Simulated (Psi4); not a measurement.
**Excited-state calculation of SiNH4 (part 1 of 2)**

System: SiNH4, multiplicity 2.
Method: EOM-CC3/3-21G, UHF (Psi4 1.11).

The geometry comes from this level: PBE0-D4/def2-TZVP.

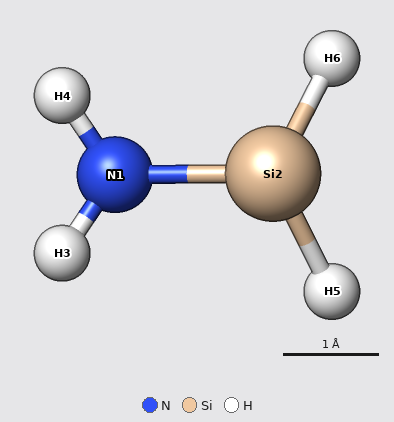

**Figure 1.** The input geometry (ball-and-stick view, seen at a tilt; atoms are numbered from 1 in the order of the input).

## Input file (job.in)
```
memory 1600 mb

molecule {
  0 2
  N
  Si 1 R2
  H 1 R3 2 A3
  H 1 R4 3 A4 2 D4
  H 2 R5 1 A5 3 D5
  H 2 R6 5 A6 1 D6

  R2 = 1.724774
  R3 = 1.007892
  A3 = 119.88443
  R4 = 1.007901
  A4 = 110.89542
  D4 = -146.56269
  R5 = 1.493383
  A5 = 107.25545
  D5 = 48.88236
  R6 = 1.493472
  A6 = 110.47088
  D6 = -116.58085
  symmetry c1
  no_reorient
  no_com
}

set globals {
  basis 3-21G
  reference uhf
  scf_type pk
  freeze_core true
  roots_per_irrep [1]
}

energy('eom-cc3')
print_variables()
```

Run on 1 thread of Intel Xeon (Sapphire Rapids), 16 GiB of memory available, shared host.

Launch command:
```bash
psi4 -n 1 job.in job.out
```

## Log
```
Psi4 1.11 release

   => Loading Basis Set <=

    Name: 3-21G
    Role: ORBITAL
    Keyword: BASIS

         ---------------------------------------------------------
                                   SCF
                              UHF Reference
                        1 Threads,   1525 MiB Core
         ---------------------------------------------------------

  ==> Geometry <==

    Molecular point group: c1
    Full point group: C1

    Geometry (in Angstrom), charge = 0, multiplicity = 2:

       Center              X                  Y                   Z               Mass
    ------------   -----------------  -----------------  -----------------  -----------------
         N            0.018897006479     0.006226453769    -1.121704278964    14.003074004430
         SI           0.018897006479     0.006226453769     0.603069721036    27.976926534650
         H            0.018897006479     0.880101251587    -1.623888628982     1.007825032230
         H            0.537749365164    -0.696965528620    -1.623877248757     1.007825032230
         H           -1.055522612136     0.944085101402     1.046055527675     1.007825032230
         H           -0.288260729542    -1.386577879652     1.046024378749     1.007825032230

  Running in c1 symmetry.

  Rotational constants: A =      3.09355  B =      0.46169  C =      0.42240 [cm^-1]
  Rotational constants: A =  92742.27220  B =  13841.06279  C =  12663.14306 [MHz]
  Nuclear repulsion =   57.591059369593879

  Charge       = 0
  Multiplicity = 2
  Electrons    = 25
  Nalpha       = 13
  Nbeta        = 12

  ==> Algorithm <==

  SCF Algorithm Type is PK.
  DIIS enabled.
  MOM disabled.
  Fractional occupation disabled.
  Guess Type is SAD.
  Energy threshold   = 1.00e-08
  Density threshold  = 1.00e-08
  Integral threshold = 1.00e-12

  ==> Primary Basis <==

  Basis Set: 3-21G
    Blend: 3-21G
    Number of shells: 20
    Number of basis functions: 30
    Number of Cartesian functions: 30
    Spherical Harmonics?: false
    Max angular momentum: 1

  ==> Integral Setup <==

  Using in-core PK algorithm.
   Calculation information:
      Number of atoms:                   6
      Number of AO shells:              20
      Number of primitives:             36
      Number of atomic orbitals:        30
      Number of basis functions:        30

      Integral cutoff                 1.00e-12
      Number of threads:                 1

  Performing in-core PK
  Using 216690 doubles for integral storage.
  We computed 21797 shell quartets total.
  Whereas there are 22155 unique shell quartets.

  ==> DiskJK: Disk-Based J/K Matrices <==

    J tasked:                  Yes
    K tasked:                  Yes
    wK tasked:                  No
    Memory [MiB]:             1144
    Schwarz Cutoff:          1E-12

  Minimum eigenvalue in the overlap matrix is 4.3674006091E-02.
  Reciprocal condition number of the overlap matrix is 1.1523176713E-02.
    Using symmetric orthogonalization.

  ==> Pre-Iterations <==

  SCF Guess: Superposition of Atomic Densities via on-the-fly atomic UHF (no occupation information).

   -------------------------
    Irrep   Nso     Nmo
   -------------------------
     A         30      30
   -------------------------
    Total      30      30
   -------------------------

  ==> Iterations <==

                        Total Energy        Delta E     RMS |[F,P]|

   @UHF iter SAD:  -343.16039785305043   -3.43160e+02   0.00000e+00
   @UHF iter   1:  -343.78567332206882   -6.25275e-01   1.07123e-02 DIIS/ADIIS
   @UHF iter   2:  -343.82579151505928   -4.01182e-02   5.51993e-03 DIIS/ADIIS
   @UHF iter   3:  -343.83699468528135   -1.12032e-02   8.31618e-04 DIIS/ADIIS
   @UHF iter   4:  -343.83756429592603   -5.69611e-04   1.65733e-04 DIIS/ADIIS
   @UHF iter   5:  -343.83760593964672   -4.16437e-05   6.44407e-05 DIIS
   @UHF iter   6:  -343.83761410537727   -8.16573e-06   2.46926e-05 DIIS
   @UHF iter   7:  -343.83761537223074   -1.26685e-06   6.79063e-06 DIIS
   @UHF iter   8:  -343.83761546913598   -9.69052e-08   2.61264e-06 DIIS
   @UHF iter   9:  -343.83761548791676   -1.87808e-08   1.04496e-06 DIIS
   @UHF iter  10:  -343.83761549123295   -3.31619e-09   2.50649e-07 DIIS
   @UHF iter  11:  -343.83761549140911   -1.76158e-10   8.76039e-08 DIIS
   @UHF iter  12:  -343.83761549142866   -1.95541e-11   2.88257e-08 DIIS
   @UHF iter  13:  -343.83761549143077   -2.10321e-12   9.19398e-09 DIIS
  Energy and wave function converged.

  ==> Post-Iterations <==

   @Spin Contamination Metric:   3.932309888E-03
   @S^2 Expected:                7.500000000E-01
   @S^2 Observed:                7.539323099E-01
   @S   Expected:                5.000000000E-01
   @S   Observed:                5.000000000E-01

    Orbital Energies [Eh]
    ---------------------

    Alpha Occupied:

       1A    -68.299846     2A    -15.460592     3A     -6.108535
       4A     -4.208849     5A     -4.202036     6A     -4.201477
       7A     -1.139222     8A     -0.722233     9A     -0.653698
      10A     -0.535183    11A     -0.473737    12A     -0.463461
      13A     -0.289871

    Alpha Virtual:

      14A      0.165211    15A      0.210217    16A      0.279932
      17A      0.335926    18A      0.338129    19A      0.446858
      20A      0.494126    21A      0.506196    22A      0.632965
      23A      1.249191    24A      1.255748    25A      1.315766
      26A      1.356330    27A      1.420116    28A      1.602903
      29A      1.626827    30A      2.555856

    Beta Occupied:

       1A    -68.294802     2A    -15.453737     3A     -6.100666
       4A     -4.198709     5A     -4.198674     6A     -4.189133
       7A     -1.118185     8A     -0.686514     9A     -0.649027
      10A     -0.516064    11A     -0.454844    12A     -0.391258

    Beta Virtual:

      13A      0.068656    14A      0.191766    15A      0.242952
      16A      0.292323    17A      0.340499    18A      0.350122
      19A      0.459663    20A      0.518297    21A      0.552461
      22A      0.651525    23A      1.249824    24A      1.258017
      25A      1.327867    26A      1.367196    27A      1.455514
      28A      1.610024    29A      1.633831    30A      2.566890

    Final Occupation by Irrep:
              A
    DOCC [    12 ]
    SOCC [     1 ]
    NA   [    13 ]
    NB   [    12 ]

  @UHF Final Energy:  -343.83761549143077

   => Energetics <=

    Nuclear Repulsion Energy =             57.5910593695938786
    One-Electron Energy =                -589.8469991924157512
    Two-Electron Energy =                 188.4183243313911191
    Total Energy =                       -343.8376154914308245

  UHF NO Occupations:
  HONO-2 :   11  A 1.9998113
  HONO-1 :   12  A 1.9983836
  HONO-0 :   13  A 1.0000000
  LUNO+0 :   14  A 0.0016164
  LUNO+1 :   15  A 0.0001887
  LUNO+2 :   16  A 0.0000782
  LUNO+3 :   17  A 0.0000511

Computation Completed

Properties will be evaluated at   0.000000,   0.000000,   0.000000 [a0]

Properties computed using the SCF density matrix

 Multipole Moments:

 ------------------------------------------------------------------------------------
     Multipole            Electronic (a.u.)      Nuclear  (a.u.)        Total (a.u.)
 ------------------------------------------------------------------------------------

 L = 1.  Multiply by 2.5417464519 to convert [e a0] to [Debye]
 Dipole X            :          1.2709214           -0.7375598            0.5333616
 Dipole Y            :          0.4185832           -0.2430217            0.1755615
 Dipole Z            :          0.6867608           -1.0670146           -0.3802538
 Magnitude           :                                                    0.6781515

 ------------------------------------------------------------------------------------

	total time  =          1 seconds =       0.02 minutes
 MINTS: Wrapper to libmints.

   Calculation information:
      Number of threads:                 1
      Number of atoms:                   6
      Number of AO shells:              20
      Number of SO shells:              20
      Number of primitives:             36
      Number of atomic orbitals:        30
      Number of basis functions:        30

      Number of irreps:                  1
      Integral cutoff                 1.00e-12
      Number of functions per irrep: [  30 ]

 OEINTS: Overlap, kinetic, potential, dipole, and quadrupole integrals
         stored in file 35.

      Computing two-electron integrals...done
      Computed 79215 non-zero two-electron integrals.
        Stored in file 33.

	Wfn Parameters:
	--------------------
	Wavefunction         = CC3
	Number of irreps     = 1
	Number of MOs        = 30
	Number of active MOs = 24
	AO-Basis             = NONE
	Semicanonical        = false
	Reference            = UHF
	Print Level          = 1

	IRREP	# MOs	# FZDC	# DOCC	# SOCC	# VIRT	# FZVR
	-----	-----	------	------	------	------	------
	 A	   30	    6	    6	    1	    17	    0
	Transforming integrals...
	IWL integrals will be deleted.
	(OO|OO)...
	Presorting SO-basis two-electron integrals.
	Sorting File: SO Ints (nn|nn) nbuckets = 1
	Constructing frozen core operators
	Starting AA/AB first half-transformation.
	Sorting AA/AB half-transformed integrals.
	Starting BB first half-transformation.
	Sorting BB half-transformed integrals.
	First half integral transformation complete.
	Starting AA second half-transformation.
	Starting AB second half-transformation.
	Starting BB second half-transformation.
	Two-electron integral transformation complete.
	(OO|OV)...
	Starting AA second half-transformation.
	Starting AB second half-transformation.
	Starting BB second half-transformation.
	Two-electron integral transformation complete.
	(OO|VV)...
	Starting AA second half-transformation.
	Starting AB second half-transformation.
	Starting BB second half-transformation.
	Two-electron integral transformation complete.
	(OV|OO)...
	Starting AA/AB first half-transformation.
	Sorting AA/AB half-transformed integrals.
	Starting BB first half-transformation.
	Sorting BB half-transformed integrals.
	First half integral transformation complete.
	Starting AA second half-transformation.
	Starting AB second half-transformation.
	Starting BB second half-transformation.
	Two-electron integral transformation complete.
	(OV|OV)...
	Starting AA second half-transformation.
	Starting AB second half-transformation.
	Starting BB second half-transformation.
	Two-electron integral transformation complete.
	(OV|VV)...
	Starting AA second half-transformation.
	Starting AB second half-transformation.
	Starting BB second half-transformation.
	Two-electron integral transformation complete.
	(VV|OO)...
	Starting AA/AB first half-transformation.
	Sorting AA/AB half-transformed integrals.
	Starting BB first half-transformation.
	Sorting BB half-transformed integrals.
	First half integral transformation complete.
	Starting AA second half-transformation.
	Starting AB second half-transformation.
	Starting BB second half-transformation.
	Two-electron integral transformation complete.
	(VV|OV)...
	Starting AA second half-transformation.
	Starting AB second half-transformation.
	Starting BB second half-transformation.
	Two-electron integral transformation complete.
	(VV|VV)...
	Starting AA second half-transformation.
	Starting AB second half-transformation.
	Starting BB second half-transformation.
	Two-electron integral transformation complete.
	Frozen core energy     =   -366.54635922891254

	Size of irrep 0 of <AB|CD> integrals:      0.018 (MW) /      0.148 (MB)
	Total:                                     0.018 (MW) /      0.148 (MB)

	Size of irrep 0 of <ab|cd> integrals:      0.023 (MW) /      0.187 (MB)
	Total:                                     0.023 (MW) /      0.187 (MB)

	Size of irrep 0 of <Ab|Cd> integrals:      0.094 (MW) /      0.749 (MB)
	Total:                                     0.094 (MW) /      0.749 (MB)

	Size of irrep 0 of <IA|BC> integrals:      0.034 (MW) /      0.275 (MB)
	Total:                                     0.034 (MW) /      0.275 (MB)

	Size of irrep 0 of <ia|bc> integrals:      0.035 (MW) /      0.280 (MB)
	Total:                                     0.035 (MW) /      0.280 (MB)

	Size of irrep 0 of <Ia|Bc> integrals:      0.039 (MW) /      0.308 (MB)
	Total:                                     0.039 (MW) /      0.308 (MB)

	Size of irrep 0 of <iA|bC> integrals:      0.031 (MW) /      0.250 (MB)
	Total:                                     0.031 (MW) /      0.250 (MB)

	Size of irrep 0 of tIjAb amplitudes:       0.013 (MW) /      0.103 (MB)
	Total:                                     0.013 (MW) /      0.103 (MB)

	Nuclear Rep. energy          =     57.59105936959388
	SCF energy                   =   -343.83761549143077
	One-electron energy          =    -61.67133590268782
	Two-electron (AA) energy     =      6.38198973718774
	Two-electron (BB) energy     =      4.75818621767888
	Two-electron (AB) energy     =     15.64884431570945
	Two-electron energy          =     26.78902027057607
	Reference energy             =   -343.83761549143037

	total time  =          0 seconds =       0.00 minutes
            **************************
            *                        *
            *        CCENERGY        *
            *                        *
            **************************

    Nuclear Rep. energy (wfn)     =   57.591059369593879
    SCF energy          (wfn)     = -343.837615491430768
    Reference energy    (file100) = -343.837615491430370

    Input parameters:
    -----------------
    Wave function   =     CC3
    Reference wfn   =     UHF
    Brueckner       =     No
    Memory (Mbytes) =     1600.0
    Maxiter         =     50
    R_Convergence   =     1.0e-07
    E_Convergence   =     1.0e-06
    Restart         =     Yes
    DIIS            =     Yes
    AO Basis        =     NONE
    ABCD            =     NEW
    Cache Level     =     2
    Cache Type      =     LRU
    Print Level     =     1
    Num. of threads =     1
    # Amps to Print =     10
    Print MP2 Amps? =     No
    Analyze T2 Amps =     No
    Print Pair Ener =     No
    Local CC        =     No
    T3 Ws incore    =     No
    SCS-MP2         =     False
    SCSN-MP2        =     False
    SCS-CCSD        =     False

MP2 correlation energy -0.1539342177976520
                Solving CC Amplitude Equations
                ------------------------------
  Iter             Energy              RMS        T1Diag      D1Diag    New D1Diag    D2Diag
  ----     ---------------------    ---------   ----------  ----------  ----------   --------
     0        -0.153934217797652    0.000e+00    0.000000    0.000000    0.000000    0.000000
     1        -0.170015932109448    6.456e-02    0.011342    0.000000    0.000000    0.000000
     2        -0.179883112302517    2.706e-02    0.017946    0.000000    0.000000    0.000000
     3        -0.180989756550509    1.014e-02    0.021247    0.000000    0.000000    0.000000
     4        -0.180842826629884    4.806e-03    0.023268    0.000000    0.000000    0.000000
     5        -0.180866050178186    1.858e-03    0.024181    0.000000    0.000000    0.000000
     6        -0.180854925052088    5.184e-04    0.024321    0.000000    0.000000    0.000000
     7        -0.180857278012772    1.822e-04    0.024345    0.000000    0.000000    0.000000
     8        -0.180857485650116    7.263e-05    0.024348    0.000000    0.000000    0.000000
     9        -0.180857072327697    2.926e-05    0.024347    0.000000    0.000000    0.000000
    10        -0.180857339439077    1.120e-05    0.024347    0.000000    0.000000    0.000000
    11        -0.180857225897641    4.017e-06    0.024347    0.000000    0.000000    0.000000
    12        -0.180857183945769    1.408e-06    0.024347    0.000000    0.000000    0.000000
    13        -0.180857142707661    4.145e-07    0.024347    0.000000    0.000000    0.000000
    14        -0.180857140899063    1.247e-07    0.024347    0.000000    0.000000    0.000000
    15        -0.180857143274519    5.390e-08    0.024347    0.000000    0.000000    0.000000

    Iterations converged.

    Largest TIA Amplitudes:
              5   0         0.0151317479
              5   2        -0.0124815991
              4   1         0.0103465916
              3   0        -0.0095388725
              5   3         0.0082985649
              3  15        -0.0081599392
              2  14         0.0077867492
              6   6         0.0067425563
              2   4        -0.0060251588
              0   0        -0.0056333903

    Largest Tia Amplitudes:
              5   0         0.0735686365
              3   0         0.0120579775
              5   8         0.0105341936
              5  14         0.0091596130
              1   5        -0.0084724024
              2  15         0.0083951493
              3  16        -0.0083207772
              4   2         0.0076144214
              5   3        -0.0063908220
              1   3         0.0057312434

    Largest TIJAB Amplitudes:
      6   4   7   6        -0.0128618410
      6   4   2   1         0.0120685075
      5   2  14  13         0.0117794035
      5   2  13   4        -0.0114710955
      5   3  15  13        -0.0106253463
      4   3   1   0        -0.0102754165
      6   1   6   5        -0.0098153486
      3   2  15  14         0.0084269818
      3   2  15   4         0.0084201134
      5   3  13   3         0.0084108110

    Largest Tijab Amplitudes:
      5   3   5   0         0.0229814404
      5   3   1   0        -0.0220951781
      5   3   9   0        -0.0210330891
      5   2   4   0        -0.0150520828
      5   2  14   4        -0.0124257288
      5   2  15  14         0.0120630245
      5   1   5   0        -0.0109007887
      5   2   2   0        -0.0099567381
      5   3  16  14        -0.0098980671
      5   1   9   0         0.0094437284
```

Time and hardware: the Psi4 run behind this (6 atoms in its input) took 64 s of wall time on one thread of Intel Xeon Platinum 8488C (Sapphire Rapids). The machine was shared with other jobs, which can slow a run.
